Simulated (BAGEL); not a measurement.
# B2H4ClO− (SMILES [BH3-]B(O)Cl): RI-MP2/6-311+G(d,p) (density fitting with qzvpp-jkfit)

Aim: the energy change on altering one bond length of B2H4ClO− at RI-MP2/6-311+G** (density fitting with qzvpp-jkfit), from 2 runs. 

The results are computed with BAGEL 1.2.2.

2 further runs of the same task are left out: 2 set aside as unsound or not needed.

### 1 The system as given

B2H4ClO− has 8 atoms, charge -1, and is taken as a singlet. As SMILES, `[BH3-]B(O)Cl`. The shape is that of a GFN2-xTB optimisation. This is one conformer, not always the lowest.

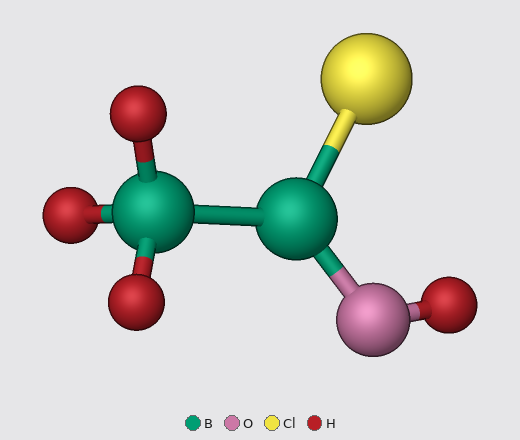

The structure, seen from a chosen angle (boron teal, oxygen pink, chlorine yellow, hydrogen red).

### 2 The energy at RI-MP2/6-311+G(d,p) (density fitting with qzvpp-jkfit)

input.json

```json
{ "bagel": [

{
  "title": "molecule",
  "basis": "6-311+gss.json",
  "df_basis": "qzvpp-jkfit",
  "angstrom": true,
  "geometry": [
    { "atom": "B", "xyz": [      -0.447790,       1.016350,      -0.227060 ] },
    { "atom": "B", "xyz": [       0.233460,      -0.506760,       0.040260 ] },
    { "atom": "O", "xyz": [       1.006850,      -0.913170,       1.065530 ] },
    { "atom": "Cl", "xyz": [      -0.095510,      -1.942480,      -1.088400 ] },
    { "atom": "H", "xyz": [      -1.620560,       0.971210,       0.128850 ] },
    { "atom": "H", "xyz": [      -0.437240,       1.334120,      -1.405530 ] },
    { "atom": "H", "xyz": [       0.110170,       1.884620,       0.423290 ] },
    { "atom": "H", "xyz": [       1.250620,      -1.843890,       1.063070 ] }
  ]
},

{ "title": "hf", "charge": -1 },

{ "title": "mp2", "charge": -1, "ncore": 8 }

]}
```

The basis set 6-311+G** is read from a file made from the Basis Set Exchange's data (not shown).

Launch:

```
BAGEL_NUM_THREADS=1 BAGEL input.json > input.out
```

What it wrote:

```text
* using 1 threads per process

  ===============================================================
  ===============================================================

  *** Geometry ***

  { "atom" : "B", "xyz" : [     -0.846200,      1.920623,     -0.429081 ] },
  { "atom" : "B", "xyz" : [      0.441175,     -0.957638,      0.076080 ] },
  { "atom" : "O", "xyz" : [      1.902671,     -1.725641,      2.013560 ] },
  { "atom" : "Cl", "xyz" : [     -0.180488,     -3.670755,     -2.056778 ] },
  { "atom" : "H", "xyz" : [     -3.062415,      1.835321,      0.243491 ] },
  { "atom" : "H", "xyz" : [     -0.826264,      2.521121,     -2.656067 ] },
  { "atom" : "H", "xyz" : [      0.208191,      3.561416,      0.799902 ] },
  { "atom" : "H", "xyz" : [      2.363329,     -3.484447,      2.008911 ] },

  Number of auxiliary basis functions:      427

  Since a DF basis is specified, we compute 2- and 3-index integrals:
    o Being stored without compression. Storage requirement is 0.049 GB

  Number of basis functions:      120
  Number of electrons      :       39

    * METHOD: MOLECULE                             0.19

  *** RHF ***

  === Nuclear Repulsion ===
   129.6752458119

      * DIIS with orbital gradients will be used.

  === RHF iteration (6-311+gss.json) ===
      0       -585.94389320          0.02309117           0.06
      1       -586.10786670          0.01554255           0.06
      2       -586.19089204          0.00179254           0.06
      3       -586.19319887          0.00053660           0.06
      4       -586.19346595          0.00010908           0.06
      5       -586.19348254          0.00002697           0.06
      6       -586.19348354          0.00001054           0.06
      7       -586.19348366          0.00000265           0.06
      8       -586.19348367          0.00000078           0.06
      9       -586.19348367          0.00000032           0.06
     10       -586.19348367          0.00000010           0.06
     11       -586.19348367          0.00000003           0.06
     12       -586.19348367          0.00000001           0.06
     13       -586.19348367          0.00000000           0.06
    * SCF iteration converged.

    * Permanent dipole moment:
           (   -1.065035,     2.818547,    -0.269318) a.u.

    * METHOD: HF                                   0.98

  *** RHF ***

  === Nuclear Repulsion ===
   129.6752458119

      * DIIS with orbital gradients will be used.

  === RHF iteration (6-311+gss.json) ===
      0       -586.19348367          0.00000000           0.06
    * SCF iteration converged.

    * Permanent dipole moment:
           (   -1.065035,     2.818547,    -0.269318) a.u.

  === DF-MP2 calculation ===

    * freezing 8 orbitals
    * 3-index integral transformation done
    * assembly done

      MP2 correlation energy:   -0.5557319969      0.05

      MP2 total energy:       -586.7492156690

    * METHOD: MP2                                  0.18

  ===============================================================
```

Wall time 1.5 s (1 thread of Arm Neoverse V2, shared host); peak memory 0.14 GiB.

### 3 The distorted shape, same level

input.json

```json
{ "bagel" : [

{
  "title" : "molecule",
  "basis" : "6-311+gss.json",
  "df_basis" : "qzvpp-jkfit",
  "angstrom" : true,
  "geometry" : [
    { "atom" : "B", "xyz" : [      -0.615189,       0.755852,      -0.422178 ] },
    { "atom" : "B", "xyz" : [       0.066061,      -0.767258,      -0.154858 ] },
    { "atom" : "O", "xyz" : [       0.839451,      -1.173668,       0.870412 ] },
    { "atom" : "Cl", "xyz" : [      -0.262909,      -2.202978,      -1.283518 ] },
    { "atom" : "H", "xyz" : [      -1.787959,       0.710712,      -0.066268 ] },
    { "atom" : "H", "xyz" : [      -0.604639,       1.073622,      -1.600648 ] },
    { "atom" : "H", "xyz" : [       0.110170,       1.884620,       0.423290 ] },
    { "atom" : "H", "xyz" : [       1.083221,      -2.104388,       0.867952 ] }
  ]
},

{
  "title" : "hf",
  "charge" : -1
},

{
  "title" : "mp2",
  "charge" : -1,
  "ncore" : 8
}

]}
```

The basis set 6-311+G** is read from a file made from the Basis Set Exchange's data (not shown).

Launch:

```
BAGEL_NUM_THREADS=1 BAGEL input.json > input.out
```

What it wrote:

```text
* using 1 threads per process

  ===============================================================
  ===============================================================

  *** Geometry ***

  { "atom" : "B", "xyz" : [     -1.162539,      1.428353,     -0.797801 ] },
  { "atom" : "B", "xyz" : [      0.124837,     -1.449907,     -0.292639 ] },
  { "atom" : "O", "xyz" : [      1.586332,     -2.217911,      1.644840 ] },
  { "atom" : "Cl", "xyz" : [     -0.496826,     -4.163025,     -2.425497 ] },
  { "atom" : "H", "xyz" : [     -3.378753,      1.343051,     -0.125228 ] },
  { "atom" : "H", "xyz" : [     -1.142602,      2.028852,     -3.024786 ] },
  { "atom" : "H", "xyz" : [      0.208191,      3.561416,      0.799902 ] },
  { "atom" : "H", "xyz" : [      2.046991,     -3.976717,      1.640192 ] },

  Number of auxiliary basis functions:      427

  Since a DF basis is specified, we compute 2- and 3-index integrals:
    o Being stored without compression. Storage requirement is 0.049 GB

  Number of basis functions:      120
  Number of electrons      :       39

    * METHOD: MOLECULE                             0.19

  *** RHF ***

  === Nuclear Repulsion ===
   128.7465837616

      * DIIS with orbital gradients will be used.

  === RHF iteration (6-311+gss.json) ===
      0       -585.92138628          0.02285766           0.06
      1       -586.08273037          0.01568977           0.06
      2       -586.16759522          0.00181662           0.06
      3       -586.17017074          0.00052583           0.06
      4       -586.17044455          0.00011652           0.06
      5       -586.17046452          0.00002892           0.06
      6       -586.17046580          0.00001028           0.06
      7       -586.17046592          0.00000277           0.06
      8       -586.17046593          0.00000068           0.06
      9       -586.17046593          0.00000021           0.06
     10       -586.17046593          0.00000007           0.06
     11       -586.17046593          0.00000002           0.06
     12       -586.17046593          0.00000001           0.06
    * SCF iteration converged.

    * Permanent dipole moment:
           (   -0.825294,     3.279550,     0.035089) a.u.

    * METHOD: HF                                   0.93

  *** RHF ***

  === Nuclear Repulsion ===
   128.7465837616

      * DIIS with orbital gradients will be used.

  === RHF iteration (6-311+gss.json) ===
      0       -586.17046593          0.00000001           0.06
    * SCF iteration converged.

    * Permanent dipole moment:
           (   -0.825294,     3.279550,     0.035089) a.u.

  === DF-MP2 calculation ===

    * freezing 8 orbitals
    * 3-index integral transformation done
    * assembly done

      MP2 correlation energy:   -0.5530701679      0.05

      MP2 total energy:       -586.7235361029

    * METHOD: MP2                                  0.19

  ===============================================================
```

Run time: 1.4 s. Hardware: 1 thread of Arm Neoverse V2, shared host; peak memory 0.14 GiB.

### 4 Outcome

At RI-MP2/6-311+G** (density fitting with qzvpp-jkfit), 8 core orbitals frozen:

| quantity | value |
| --- | --- |
| first shape: total energy | -586.74922 Eh |
| first shape: correlation energy (8 core orbitals frozen) | -555.7 mEh |
| distorted shape: total energy | -586.72354 Eh |
| distorted shape: correlation energy (8 core orbitals frozen) | -553.1 mEh |
| energy change with the B1–H7 bond stretched from 1.220 to 1.586 Å | 0.699 eV |

With the B1–H7 bond stretched from 1.220 to 1.586 Å the energy rises by 0.70 eV (67.4 kJ/mol). The first shape isn't relaxed at this level, so the change isn't measured from a minimum.
